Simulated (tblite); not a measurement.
**C₂H₄F₂S (charge +2): energy and gradient calculation**

C₂H₄F₂S, charge +2, computed with GFN2-xTB, U-SCC (tblite 0.8.0).

The geometry is that of the parent species in another charge or spin state. The geometry comes from this level: GFN2-xTB.

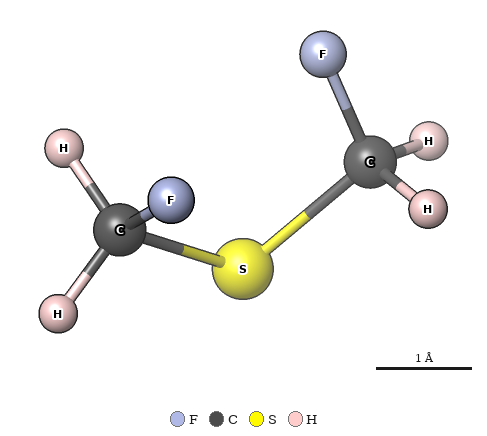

*The structure as given in the input (ball-and-stick view, seen at a tilt).*

Input (run.py)
```python
# GFN2-xTB energy and gradient with ASE
import json
import numpy as np
from ase import Atom, Atoms
from tblite.ase import TBLite
from ase.units import kcal, mol as mol_
from ase.units import Debye

atoms = Atoms([
    Atom("F", (-0.203600, 0.259570, -1.634880)),
    Atom("C", (0.934590, 0.437860, -0.963110)),
    Atom("S", (0.938310, -0.537130, 0.584340)),
    Atom("C", (-0.836200, -0.493940, 1.024090)),
    Atom("F", (-1.389590, 0.662740, 0.656920)),
    Atom("H", (1.044980, 1.507810, -0.720500)),
    Atom("H", (1.782440, 0.096600, -1.573850)),
    Atom("H", (-1.357280, -1.320050, 0.512350)),
    Atom("H", (-0.913650, -0.613460, 2.114640)),
])
start = atoms.get_positions()

atoms.calc = TBLite(method="GFN2-xTB", charge=2, accuracy=0.1, spin_polarization=1.0)
print(f"Energy: {atoms.get_potential_energy() / (kcal / mol_):.6f} kcal/mol")
print(f"Dipole: {np.linalg.norm(atoms.get_dipole_moment()) / Debye:.4f} D")
for a, q in zip(atoms, atoms.get_charges()):
    print(f"{a.symbol}{a.index + 1} {q:+.4f}")
print("Forces (eV/angstrom):")
for a, F in zip(atoms, atoms.get_forces()):
    print(f"{a.symbol:<2} {F[0]:11.6f} {F[1]:11.6f} {F[2]:11.6f}")
json.dump(dict(energy=atoms.get_potential_energy(), forces=atoms.get_forces().tolist(), dipole=atoms.get_dipole_moment().tolist(), charges=atoms.get_charges().tolist(),
               symbols=atoms.get_chemical_symbols(), start=start.tolist(), final=atoms.positions.tolist()), open("results.json", "w"))
```

Launched with:
```bash
python run.py
```

What the program printed
```
------------------------------------------------------------
  cycle        total energy    energy error   density error
------------------------------------------------------------
      1     -17.56137176804  -1.7659046E+01   2.3012055E-01
      2     -17.73199262321  -1.7062086E-01   5.1791147E-02
      3     -17.73904825110  -7.0556279E-03   2.2827071E-02
      4     -17.73975510171  -7.0685061E-04   1.6196582E-02
      5     -17.73996597005  -2.1086834E-04   5.9348585E-03
      6     -17.74004020068  -7.4230625E-05   3.9901562E-03
      7     -17.74008301976  -4.2819086E-05   2.1738966E-03
      8     -17.74012601122  -4.2991457E-05   4.3845335E-04
      9     -17.74012553958   4.7163527E-07   4.9188350E-04
     10     -17.74012636441  -8.2482814E-07   2.9846936E-05
     11     -17.74012636487  -4.6043880E-10   2.3362821E-05
     12     -17.74012636651  -1.6400961E-09   5.4499002E-06
     13     -17.74012636666  -1.4698998E-10   6.4270795E-07
------------------------------------------------------------

 total:                                   0.015 sec
Energy: -11132.097363 kcal/mol
Dipole: 7.1179 D
F1 -0.0447
C2 +0.0196
S3 +0.9442
C4 +0.0197
F5 -0.0445
H6 +0.2847
H7 +0.2686
H8 +0.2845
H9 +0.2679
Forces (eV/angstrom):
F     0.300304    0.307223    0.285181
C    -0.828509   -0.922726    0.502210
S    -0.275837    0.160997   -0.184029
C     0.836166    0.915294   -0.443364
F     0.053897   -0.513725   -0.074220
H     0.270369    0.573603   -0.170270
H     0.383861    0.095460   -0.379514
H    -0.463753   -0.463142    0.040328
H    -0.276498   -0.152985    0.423678
```

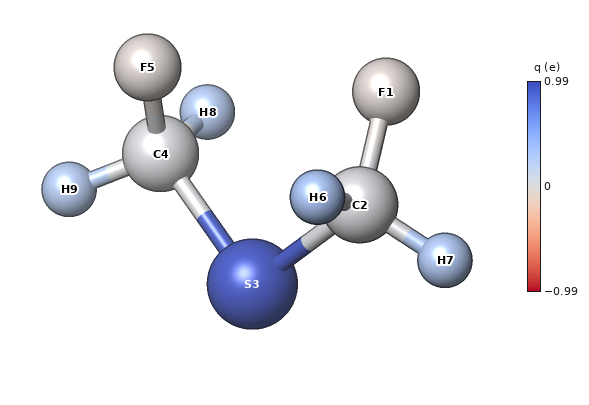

*Mulliken charges, as the colour of each atom (ball-and-stick view, seen at a tilt; atoms are numbered from 1 in the order of the input).*

By element: F −0.04, C +0.02, S +0.94 and H +0.27 to +0.28 e.

Results in brief

```json
{"quantity": "outcome", "value": "converged"}
{"quantity": "total energy", "value": "−17.740126 hartree"}
{"quantity": "largest force", "value": "1.338 eV/Å"}
{"quantity": "hardware", "value": "1 thread of Intel Xeon @ 2.50GHz (Skylake/Cascade Lake), 189 GiB of memory available, shared host"}
{"quantity": "peak memory", "value": "0.067 GiB"}
```

Timing: the tblite run behind this (9 atoms in its input) took 0.48 s (wall time) on one thread of Intel Xeon at 2.5 GHz (Skylake/Cascade Lake). The machine was shared, so the time is rough.
